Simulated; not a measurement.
**Redistribution: CH2FI + C2H4O2 → CH3FO + C2H3IO**

Species: CH2FI (fluoroiodomethane) `FCI`, singlet; C2H4O2 (acetic acid) `CC(=O)O`, singlet; CH3FO `OCF`, singlet; C2H3IO (acetyl iodide) `CC(=O)I`, singlet. The partners trade I for OH; both sit on C, so the bond types are kept.

Shapes, held fixed at every level: PBE0-D4/def2-TZVP. Flexible molecules stand in one conformer, not always the lowest. Programs: an electronic-structure code. The zero-point and thermal change to 298 K, harmonic and unscaled (PBE0-D4/def2-TZVP), is 0.0 kJ/mol.

```csv
level,kind,ΔH(298 K) (kJ/mol),less CCSD(T)/def2-TZVPP
HF/def2-TZVPP,Hartree–Fock,+45.1,+15.1
SPW92/def2-TZVPP,LDA,+30.5,+0.5
PBE-D4/def2-TZVPP,GGA,+23.8,-6.2
BHLYP-D4/def2-TZVPP,global hybrid,+34.3,+4.3
CCSD(T)/def2-SVP,coupled cluster or CI,+28.4,-1.6
CCSD/def2-SVP,coupled cluster or CI,+31.8,+1.8
CCSD(T)/def2-TZVPP,coupled cluster or CI,+30.0,0.0
```

The highest level, CCSD(T)/def2-TZVPP, gives ΔH(298 K) = +30.0 kJ/mol; the levels span +23.8 to +45.1. The column of differences is taken from that level and isn't an error. No measured value is set beside it here. For atoms past krypton def2 sets carry core potentials with scalar relativity. Correlated rows may include outer-core shells of I, which these sets cover unevenly.

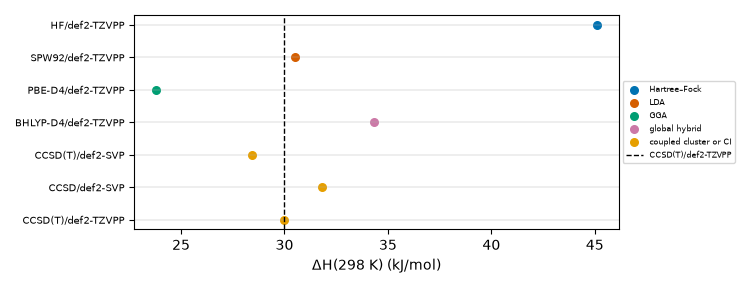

The values of the table, level by level.

Run times: 24 timed runs behind this (inputs of 5 to 8 atoms) took 0.4 to 68 s of wall time each (median 1.2 s), on 2 to 4 threads of Arm Neoverse V1 (where recorded). Of these: PBE-D4/def2-TZVPP single point (4 runs), 0.75 to 1.6 s each; PBE0-D4/def2-TZVP vibrational analysis (4 runs), 12 to 61 s each. Each time covers all that its run computed. Some hosts were shared, so the times are rough. The program was a development build.
